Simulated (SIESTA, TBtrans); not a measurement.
# Green-function transport: 9 atomic layers of GaP(001), P-terminated, between Fe(100) leads (relaxed at zero bias, lead layers held), part 3 of 4

Aim: how much does the transmission of 9 atomic layers of GaP(001), P-terminated, between Fe(100) leads (relaxed at zero bias, lead layers held) hang on the level of theory, and what does each level cost? The current runs along the third cell vector; the first and last atoms are layers of the leads.

SIESTA 5.4.2 and TBtrans 5.4.2; PBE, numerical atomic orbitals (DZP), PseudoDojo norm-conserving files converted to PSML; other levels are named step by step (the session's first sound run).

So far. Step 3 (One principal layer of the lead): SIESTA lists orbital radii in bohr. The longest on the lead's atoms, 6.58 bohr, is 3.48 Å, so two such orbitals overlap up to 6.96 Å; the nearest atoms of layers two apart are 10.11 Å apart. The projectors of the pseudopotentials let the Hamiltonian reach a little farther than the overlap. Step 4 (The junction at zero bias, case PBE, DZP, periodic): This run is periodic; the leads' self-energies come in only at the next step.

### 5. T(E) at 0 V, case PBE, DZP, periodic

This step: PBE, numerical atomic orbitals (DZP), PseudoDojo norm-conserving files converted to PSML; Hamiltonian of the periodic cell between leads' self-energies (TBtrans 5.4.2).

With the Hamiltonian fixed, the transmission follows on an energy grid along the real axis; no further self-consistency is needed.

File TBT.fdf:

```
TS.Voltage 0 eV
TBT.HS DEV.TSHS
%block TBT.k
  12 0 0 0.0
  0 12 0 0.0
  0 0 1 0.0
%endblock TBT.k
%block TBT.Contour.line
  from -1.02 eV to 1.02 eV
  delta 0.04 eV
  method mid-rule
%endblock TBT.Contour.line
TBT.T.Bulk true
TBT.DOS.Gf true
TBT.T.Eig 0
TBT.Elecs.Eta 0.0001 eV
%include DEV.fdf
```

Run with:

```console
$ OMP_NUM_THREADS=1 mpirun -n 4 tbtrans TBT.fdf > periodic.tbt0.out
```

The program printed:

```text
[set-up: chosen lines alone; mixer, timer, moment and ruler lines and repeats of a warning are left out throughout]
                           *  WELCOME TO TBtrans  *
reinit: Reading from file TBT.fdf
reinit: System Label: DEV
tbt: Number of transport k-points = 74
tbt: Electronic temperature (reference)             =  300.0000 K
tbt: No applied bias
tbt:           >> Electrodes <<
tbt: >> Left
tbt:   Chemical shift                               =    0.000000 eV
tbt:   Electronic temperature                       =  300.000000 K
tbt:   Electrode self-energy imaginary Eta          =  0.1000E-03 eV
tbt: >> Right
tbt:   Chemical shift                               =    0.000000 eV
tbt:   Electronic temperature                       =  300.000000 K
tbt:   Electrode self-energy imaginary Eta          =  0.1000E-03 eV
ts:              >> TBtrans contour <<
 Left principal cell is perfect!
 Right principal cell is perfect!
Region (19): [A]-device
  [ 13 -- 31 ]
  [ 1 -- 12 ]
  [ 13 -- 18 ]
  [ 32 -- 43 ]
  [ 24 -- 31 ]
Region (3): [TRI] device region
tbt: [memory] sum of electrode and sparse: 21.934 MB
tbt: Estimated file size of DEV.TBT_UP.nc: 11.326 MB
[...]
Currents (ensure entire Fermi function window):
Left -> Right, V [V] / I [A]:  0.00000     V /  0.00000     A
Left -> Right, V [V] / P [W]:  0.00000     V /  0.00000     W
[...]
tbt: Estimated file size of DEV.TBT_DN.nc: 11.326 MB
[...]
Currents (ensure entire Fermi function window):
Left -> Right, V [V] / I [A]:  0.00000     V /  0.00000     A
Left -> Right, V [V] / P [W]:  0.00000     V /  0.00000     W
```

Run time: 31 min. Hardware: 4 MPI ranks of Arm Neoverse V2, shared host; peak memory 0.35 GiB.

Numbers from this step:

| Item | Value |
| --- | --- |
| transmission of spin up | 0.05334 |
| transmission of spin down | 0.04083 |
| open channels, spin up | 4.037 |
| open channels, spin down | 1.735 |
| conductance | 0.05639 G₀ |
| conductance per area | 2.73e13 S/m² |

Each spin. Table of transmission by energy, zero at the Fermi level:

```
energy (eV)      up    down
     -1.000  0.0243  0.0248
     -0.920  0.0367  0.0201
     -0.800  0.0276  0.0336
     -0.720  0.0275  0.0431
     -0.600  0.0226  0.0354
     -0.520  0.0227  0.0378
     -0.400  0.0281  0.0376
     -0.320  0.0318  0.0325
     -0.200  0.0464  0.0769
     -0.120  0.0504   0.128
     -0.080  0.0483   0.143
      0.000  0.0533  0.0408
      0.120  0.0730  0.0670
      0.200  0.0688  0.0706
      0.320   0.160  0.0558
      0.400  0.0887  0.0221
      0.480  0.0854  0.0161
      0.600   0.111  0.0151
      0.720   0.154  0.0506
      0.800   0.169  0.0752
      0.840   0.188  0.0869
      0.880   0.198  0.0821
      1.000   0.210  0.0568
```

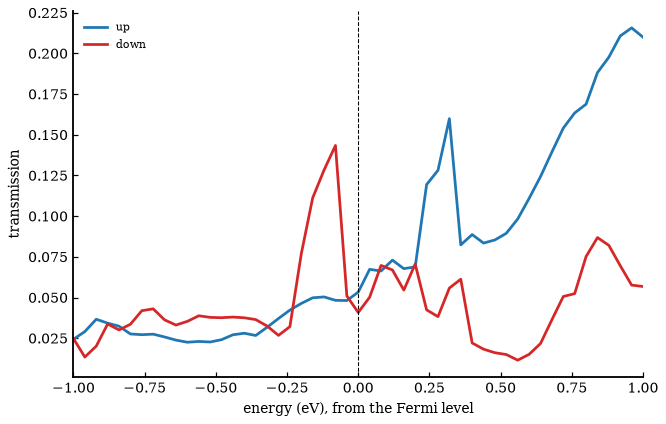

Transmission, plotted against energy.

At the mean Fermi level; k in fractions of b1, b2. Transmission by k, spin up, the first 40 of 74 rows:

```
      k1       k2    weight         t
 -0.4167        0   0.01389   0.04581
 -0.3333        0   0.01389   0.02338
   -0.25        0   0.01389    0.1169
 -0.1667        0   0.01389   0.07477
-0.08333        0   0.01389    0.4326
       0        0  0.006944    0.9903
     0.5        0  0.006944   0.03351
 -0.4167  0.08333   0.01389   0.02769
 -0.3333  0.08333   0.01389   0.06501
   -0.25  0.08333   0.01389   0.05372
 -0.1667  0.08333   0.01389   0.03447
-0.08333  0.08333   0.01389    0.1365
       0  0.08333   0.01389    0.4364
 0.08333  0.08333   0.01389    0.1365
  0.1667  0.08333   0.01389   0.03447
    0.25  0.08333   0.01389   0.05372
  0.3333  0.08333   0.01389   0.06501
  0.4167  0.08333   0.01389   0.02769
     0.5  0.08333   0.01389   0.01168
 -0.4167   0.1667   0.01389  0.002137
 -0.3333   0.1667   0.01389   0.01785
   -0.25   0.1667   0.01389    0.0314
 -0.1667   0.1667   0.01389   0.08042
-0.08333   0.1667   0.01389   0.03569
       0   0.1667   0.01389   0.07767
 0.08333   0.1667   0.01389   0.03569
  0.1667   0.1667   0.01389   0.08042
    0.25   0.1667   0.01389    0.0314
  0.3333   0.1667   0.01389   0.01785
  0.4167   0.1667   0.01389  0.002137
     0.5   0.1667   0.01389   2.03e-4
 -0.4167     0.25   0.01389  0.002449
 -0.3333     0.25   0.01389   0.02895
   -0.25     0.25   0.01389    0.1139
 -0.1667     0.25   0.01389   0.02775
-0.08333     0.25   0.01389   0.05259
       0     0.25   0.01389    0.1127
 0.08333     0.25   0.01389   0.05259
  0.1667     0.25   0.01389   0.02775
    0.25     0.25   0.01389    0.1139
```

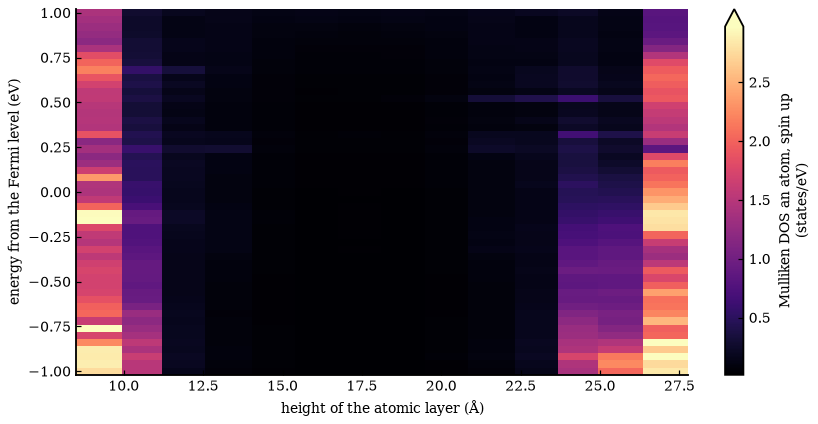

Mulliken DOS an atom, spin up over height of the atomic layer and energy from the Fermi level.

At the mean Fermi level; k in fractions of b1, b2. Transmission by k, spin down, the first 40 of 74 rows:

```
      k1       k2    weight         t
 -0.4167        0   0.01389   0.05462
 -0.3333        0   0.01389   0.01717
   -0.25        0   0.01389    0.4237
 -0.1667        0   0.01389   0.03926
-0.08333        0   0.01389   0.08943
       0        0  0.006944   0.02868
     0.5        0  0.006944    0.0995
 -0.4167  0.08333   0.01389  0.009467
 -0.3333  0.08333   0.01389   0.01546
   -0.25  0.08333   0.01389    0.1507
 -0.1667  0.08333   0.01389   0.03468
-0.08333  0.08333   0.01389   0.02914
       0  0.08333   0.01389   0.07514
 0.08333  0.08333   0.01389   0.02914
  0.1667  0.08333   0.01389   0.03468
    0.25  0.08333   0.01389    0.1507
  0.3333  0.08333   0.01389   0.01546
  0.4167  0.08333   0.01389  0.009467
     0.5  0.08333   0.01389   0.04715
 -0.4167   0.1667   0.01389   2.51e-4
 -0.3333   0.1667   0.01389  0.003684
   -0.25   0.1667   0.01389   8.33e-4
 -0.1667   0.1667   0.01389    0.1168
-0.08333   0.1667   0.01389   0.04061
       0   0.1667   0.01389   0.03759
 0.08333   0.1667   0.01389   0.04061
  0.1667   0.1667   0.01389    0.1168
    0.25   0.1667   0.01389   8.33e-4
  0.3333   0.1667   0.01389  0.003684
  0.4167   0.1667   0.01389   2.51e-4
     0.5   0.1667   0.01389   0.03993
 -0.4167     0.25   0.01389   1.80e-5
 -0.3333     0.25   0.01389   2.28e-5
   -0.25     0.25   0.01389   8.45e-4
 -0.1667     0.25   0.01389   5.08e-4
-0.08333     0.25   0.01389    0.1538
       0     0.25   0.01389    0.4286
 0.08333     0.25   0.01389    0.1538
  0.1667     0.25   0.01389   5.08e-4
    0.25     0.25   0.01389   8.45e-4
```

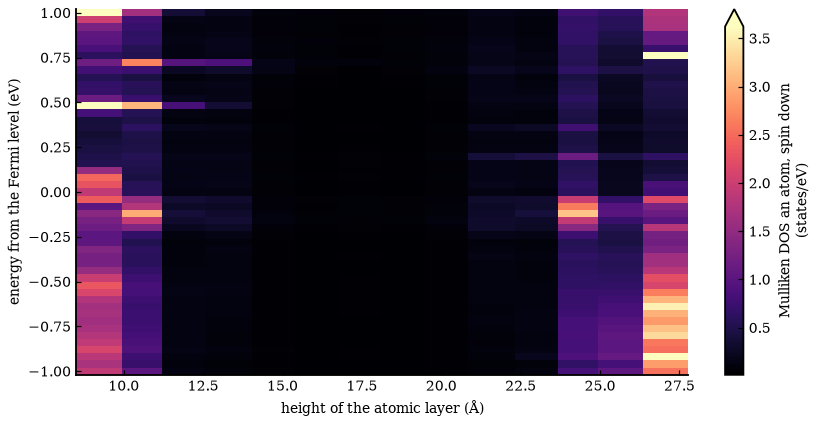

Mulliken DOS an atom, spin down over height of the atomic layer and energy from the Fermi level.

Each spin. The open channels of the lead by energy, zero at the Fermi level:

```
energy (eV)    up  down
     -1.000  5.36  4.30
     -0.920  5.60  5.11
     -0.800  5.14  5.37
     -0.720  4.79  5.26
     -0.600  4.65  4.98
     -0.520  4.62  4.15
     -0.400  4.62  3.68
     -0.320  4.40  3.27
     -0.200  4.18  2.15
     -0.120  4.20  1.93
      0.000  4.04  1.73
      0.120  3.10  1.73
      0.200  2.66  1.57
      0.320  2.08  1.40
      0.400  1.98  1.73
      0.480  2.02  1.90
      0.600  2.13  1.83
      0.720  2.19  2.19
      0.800  2.19  2.52
      0.880  2.27  3.16
      1.000  2.27  3.75
```

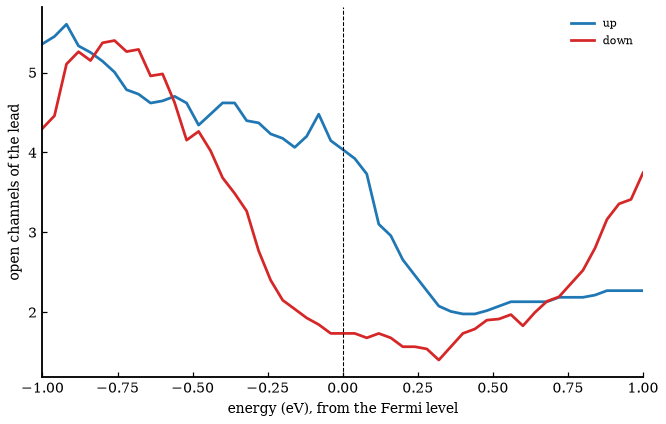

Open channels of the lead, plotted against energy.

Each spin; device region. The density of states by energy, zero at the Fermi level; read off at these points; values in states/eV:

```
energy (eV)    up  down
     -1.000  21.6  15.2
     -0.920  24.6  17.3
     -0.840  20.4  14.9
     -0.760  17.9  15.5
     -0.680  16.0  14.8
     -0.520  13.1  13.7
     -0.400  12.4  9.86
     -0.240  12.2  8.98
     -0.160  16.9  15.4
     -0.080  13.5  16.8
      0.000  11.1  8.86
      0.080  12.0  9.13
      0.240  8.20  4.43
      0.320  11.0  4.13
      0.400  8.46  4.09
      0.520  11.0  7.19
      0.680  11.3  7.60
      0.840  6.47  8.70
      1.000  7.05  24.7
```

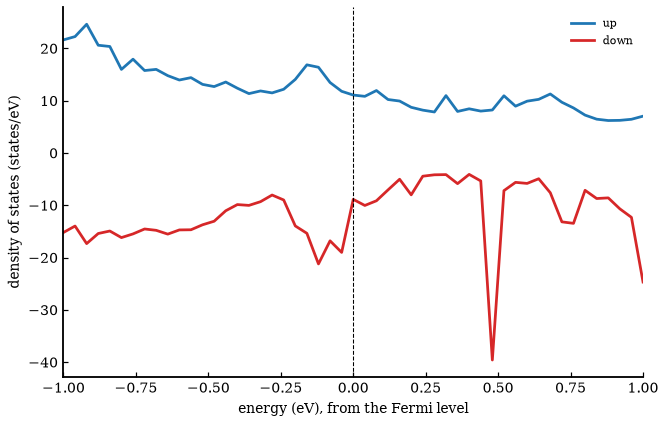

Density of states against energy. Down spins are drawn negative.

The conductance is 0.0564 G0. That is a thermal mean; T at the Fermi level itself gives 0.0471 G0, and T(E) is not smooth near it. The layers next to the electrodes carry up to 3.1 times the density of states of their neighbours, as a mean over the energy window, which a clean join to the bulk electrodes would not give, so these densities of states aren't the junction's own. In two junctions of this kind that were run again with their own Hamiltonian in the electrode layers, the excess vanished and the conductance moved by 4 and 5 % (one of them with a smaller broadening too); single k-points can move more. By hand: With G0 = 2e²/h = 77.48 µS, G = 0.0564 × 77.48 µS = 4.37 µS, a resistance of 229 kΩ a cell. Per area that is a resistance of 0.0367 Ω µm².

### 6. Self-consistent junction, 0 V, case basis SZP

This step: PBE, numerical atomic orbitals (SZP), PseudoDojo norm-conserving files converted to PSML; periodic run of the junction (SIESTA 5.4.2).

Changed here: basis SZP. A smaller basis is cheaper as a rule and a larger one more complete; the conductance shows what that is worth. The electrode was run again at this level first.

File DEV.fdf:

```
SystemLabel DEV
NumberOfAtoms 43
NumberOfSpecies 3
%block ChemicalSpeciesLabel
  1 26 Fe
  2 15 P
  3 31 Ga
%endblock ChemicalSpeciesLabel
LatticeConstant 1.0 Ang
%block LatticeVectors
  4.002224 0.000000 0.000000
  0.000000 4.002224 0.000000
  0.000000 0.000000 36.285825
%endblock LatticeVectors
AtomicCoordinatesFormat Ang
%block AtomicCoordinatesAndAtomicSpecies
  0.000000 0.000000 0.707500 1
  2.001112 2.001112 0.707500 1
  2.001112 0.000000 2.122500 1
  0.000000 2.001112 2.122500 1
  0.000000 0.000000 3.537500 1
  2.001112 2.001112 3.537500 1
  2.001112 0.000000 4.952500 1
  0.000000 2.001112 4.952500 1
  0.000000 0.000000 6.367500 1
  2.001112 2.001112 6.367500 1
  2.001112 0.000000 7.782500 1
  0.000000 2.001112 7.782500 1
  0.000000 0.000000 9.220652 1
  2.001112 2.001112 9.237199 1
  2.001112 -0.000000 10.692302 1
  0.000001 2.001112 10.639010 1
  -0.000000 -0.000000 11.740003 2
  2.001111 0.000001 13.356252 3
  2.001112 2.001112 14.705772 2
  0.000000 2.001113 16.080669 3
  0.000000 0.000000 17.435319 2
  2.001112 0.000000 18.790457 3
  2.001112 2.001112 20.166224 2
  0.000000 2.001112 21.518664 3
  -0.000000 -0.000000 23.137205 2
  2.001112 0.000000 24.223553 1
  -0.000000 2.001112 24.180898 1
  0.000001 0.000000 25.653073 1
  2.001112 2.001112 25.623826 1
  2.001112 0.000000 27.061816 1
  0.000000 2.001113 27.076343 1
  0.000000 0.000000 28.503325 1
  2.001112 2.001112 28.503325 1
  2.001112 0.000000 29.918325 1
  0.000000 2.001112 29.918325 1
  0.000000 0.000000 31.333325 1
  2.001112 2.001112 31.333325 1
  2.001112 0.000000 32.748325 1
  0.000000 2.001112 32.748325 1
  0.000000 0.000000 34.163325 1
  2.001112 2.001112 34.163325 1
  2.001112 0.000000 35.578325 1
  0.000000 2.001112 35.578325 1
%endblock AtomicCoordinatesAndAtomicSpecies
%block DM.InitSpin
  1 2.50
  2 2.50
  3 2.50
  4 2.50
  5 2.50
  6 2.50
  7 2.50
  8 2.50
  9 2.50
  10 2.50
  11 2.50
  12 2.50
  13 2.50
  14 2.50
  15 2.50
  16 2.50
  26 2.50
  27 2.50
  28 2.50
  29 2.50
  30 2.50
  31 2.50
  32 2.50
  33 2.50
  34 2.50
  35 2.50
  36 2.50
  37 2.50
  38 2.50
  39 2.50
  40 2.50
  41 2.50
  42 2.50
  43 2.50
%endblock DM.InitSpin
XC.Functional GGA
XC.Authors PBE
PAO.BasisSize SZP
PAO.EnergyShift 0.01 Ry
PAO.SplitNorm 0.15
Mesh.Cutoff 300 Ry
ElectronicTemperature 300 K
Spin polarized
MaxSCFIterations 200
SCF.MustConverge true
SCF.DM.Tolerance 0.0001
SCF.H.Tolerance 0.001 eV
SCF.Mixer.Method Pulay
SCF.Mixer.Weight 0.05
SCF.Mixer.History 10
WriteMullikenPop 1
%block kgrid.MonkhorstPack
  6 0 0 0.0
  0 6 0 0.0
  0 0 2 0.0
%endblock kgrid.MonkhorstPack
%block TS.Elecs
  Left
  Right
%endblock TS.Elecs
%block TS.Elec.Left
  HS ELEC.TSHS
  DM-init bulk
  chemical-potential Left
  semi-inf-direction -A3
  electrode-position 1
  bulk true
  Eta 0.0001 eV
  Out-of-core true
  tbt.Out-of-core false
%endblock TS.Elec.Left
%block TS.Elec.Right
  HS ELEC.TSHS
  DM-init bulk
  chemical-potential Right
  semi-inf-direction +A3
  electrode-position end -1
  bulk true
  Eta 0.0001 eV
  Out-of-core true
  tbt.Out-of-core false
%endblock TS.Elec.Right
%block TS.ChemPots
  Left
  Right
%endblock TS.ChemPots
%block TS.ChemPot.Left
  mu V/2
  contour.eq
    begin
      C-Left
      T-Left
    end
%endblock TS.ChemPot.Left
%block TS.Contour.C-Left
  part circle
  from -110.0 eV + V/2 to -10 kT + V/2
  points 40
  method g-legendre
%endblock TS.Contour.C-Left
%block TS.Contour.T-Left
  part tail
  from prev to inf
  points 10
  method g-fermi
%endblock TS.Contour.T-Left
%block TS.ChemPot.Right
  mu -V/2
  contour.eq
    begin
      C-Right
      T-Right
    end
%endblock TS.ChemPot.Right
%block TS.Contour.C-Right
  part circle
  from -110.0 eV - V/2 to -10 kT - V/2
  points 40
  method g-legendre
%endblock TS.Contour.C-Right
%block TS.Contour.T-Right
  part tail
  from prev to inf
  points 10
  method g-fermi
%endblock TS.Contour.T-Right
TS.Elecs.Neglect.Principal true
TS.Contours.Eq.Pole 2.5 eV
%block TS.Contours.nEq
  neq
%endblock TS.Contours.nEq
%block TS.Contour.nEq.neq
  part line
  from -|V|/2 - 5 kT to |V|/2 + 5 kT
  delta 0.02 eV
  method mid-rule
%endblock TS.Contour.nEq.neq
Diag.ParallelOverK true
SaveElectrostaticPotential true
DM.UseSaveDM true
SolutionMethod diagon
TS.HS.Save true
```

Run with:

```console
$ OMP_NUM_THREADS=1 mpirun -n 4 siesta DEV.fdf > szp.scf0.out
```

The program printed:

```text
[...]
initatomlists: Number of atoms, orbitals, and projectors:     43   543   774
siesta: k-grid: Number of k-points = 46
Attempting to read DM from file... Failed...
InitMesh: MESH = 48 x 48 x 384 = 884736
[...]
iscf     Eharris(eV)        E_KS(eV)     FreeEng(eV)     dDmax    Ef(eV) dHmax(eV)
[...]
scf:   67  -125171.927323  -125171.927326  -125172.005512  0.000059 -4.030265  0.001304
   scf:   68  -125171.927330  -125171.927328  -125172.005512  0.000031 -4.030262  0.001161
   scf:   69  -125171.927321  -125171.927324  -125172.005511  0.000201 -4.030250  0.001426
   scf:   70  -125171.927329  -125171.927327  -125172.005512  0.000091 -4.030250  0.000823
[...]
SCF Convergence by DM+H criterion
max |DM_out - DM_in|         :     0.0000906377
max |H_out - H_in|      (eV) :     0.0008225752
SCF cycle converged after 70 iterations
siesta:         Total = -125171.927327
siesta:         Fermi =      -4.030250
Job completed
```

The job ended after 17 min (4 MPI ranks; peak memory 1.6 GiB).

Numbers from this step:

- free energy: -125172.0055 eV
- Fermi energy: -4.030 eV
- orbitals: 543

Mulliken moment by element, in μB:

```
element  atoms   mean  spread (r.m.s.)  least  largest
     Fe     34   2.15             0.12   1.77     2.39
      P      5  -0.06             0.06  -0.14    -0.01
     Ga      4  -0.03             0.02  -0.05     0.00
```

The atoms farthest from the mean of their element:

```
atom        x, y, z (Å)  Mulliken moment (μB)
Fe27  0.00, 2.00, 24.18                  1.77
Fe15  2.00, 0.00, 10.69                  1.80
Fe13   0.00, 0.00, 9.22                  2.39
Fe28  0.00, 0.00, 25.65                  2.38
Fe14   2.00, 2.00, 9.24                  2.26
Fe30  2.00, 0.00, 27.06                  2.26
Fe12   0.00, 2.00, 7.78                  2.25
Fe29  2.00, 2.00, 25.62                  2.24
```

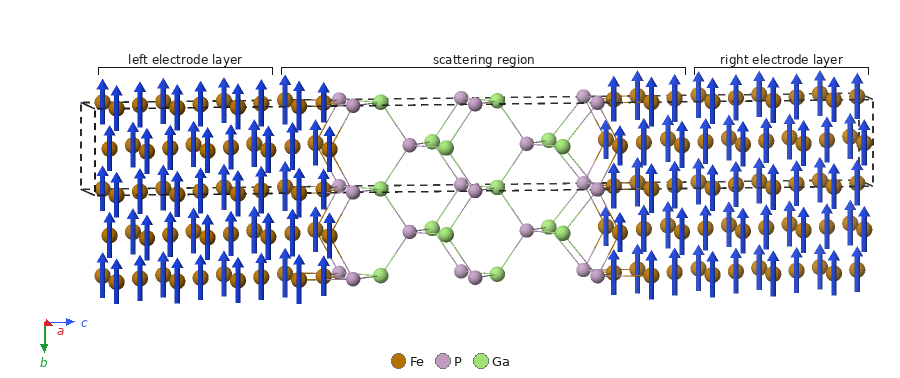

Mulliken moment as arrows, the longest 2.39 μB. Up and down stand for the sign. Arrows give size and sign along the axis of quantisation, drawn up and down the page. 1×2×1 cells are drawn. Some periodic images of atoms are drawn too.

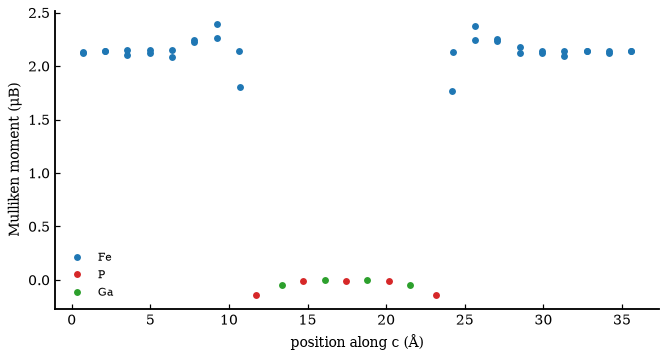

Mulliken moment along the cell.

The largest force on an atom between the electrode layers is 0.67 eV/Å.

[end of part 3 of 4]

[Logs are printed without paths, hosts, clocks, repeated set-up lines and the standing remarks that a program may print on its own settings, such as how far it seeks lower states.]

[Hosts, paths, dates, database ids (printed as entryN), source tags and the programs' standing remarks are cut or masked in the printed files.]

[The hand estimate by Mott's formula is printed only where it lies within 25 % of the full integral.]
